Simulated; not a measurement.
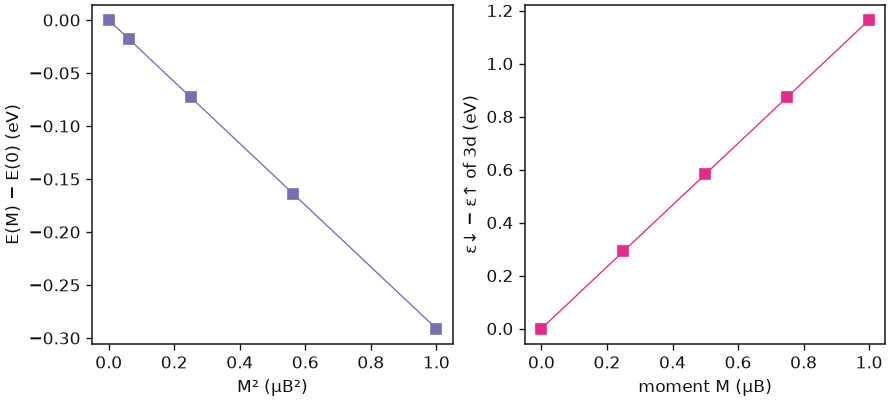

For Zn³⁺ in [Ar] 3d9, the spin moment of the 3d shell is fixed at a series of values. All numbers are computed, not measured: scalar-relativistic Kohn-Sham, BLYP, spin-polarised, spherical densities, point nucleus (the in-house radial solver). The plot shows the energy and the exchange splitting.

Question: What is the spin-polarisation energy, and which exchange integral follows?

Answer: The energy falls with the moment, to −0.291 eV at M = 1 μB, the largest moment run; with one electron or hole in the shell the exact energy would hardly depend on M, so most of the fall is the functional's fractional-spin error. A fit E = −I M²/4 gives an exchange integral I of about 1.2 eV, and the exchange splitting grows nearly in proportion to M, to 1.16 eV (1.2 eV per μB).

Cost: 5 timed runs behind this took 0.23 to 0.24 s of wall time each (median 0.23 s), on one thread (processor not recorded).
